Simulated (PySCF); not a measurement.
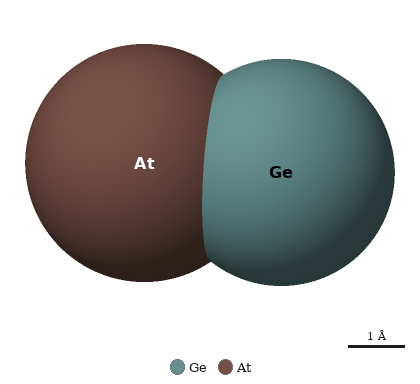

A diatomic species, drawn at its CCSD(T)/cc-pVDZ(-PP) bond length. State: charge +1, singlet. Program: PySCF 2.14.0; Ge cc-pVDZ-PP with ECP10, At cc-pVDZ-PP with ECP60; scalar-relativistic core potentials.

Give the equilibrium distance, the harmonic wavenumber and the dissociation energy to ground-configuration atoms with CCSD(T)/cc-pVDZ(-PP); CCSD/cc-pVDZ(-PP); HF/cc-pVDZ(-PP); MN15/cc-pVDZ(-PP); PBE/cc-pVDZ(-PP); PBE0/cc-pVDZ(-PP); SCS-MP2/cc-pVDZ(-PP); TPSS/cc-pVDZ(-PP); r2SCAN/cc-pVDZ(-PP).

The species is GeAt(+).

```tsv
level	r_e (Å)	ω_e (cm⁻¹)	D_e (eV)
CCSD(T)/cc-pVDZ(-PP)	2.518	263	3.44
CCSD/cc-pVDZ(-PP)	2.507	270	3.23
HF/cc-pVDZ(-PP)	2.498	272	2.04
MN15/cc-pVDZ(-PP)	2.498	268	3.58
PBE/cc-pVDZ(-PP)	2.527	255	4.07
PBE0/cc-pVDZ(-PP)	2.497	269	3.72
SCS-MP2/cc-pVDZ(-PP)	2.503	274	3.28
TPSS/cc-pVDZ(-PP)	2.518	258	3.96
r2SCAN/cc-pVDZ(-PP)	2.502	266	3.87
```

The run warned: large T1 diagnostic.
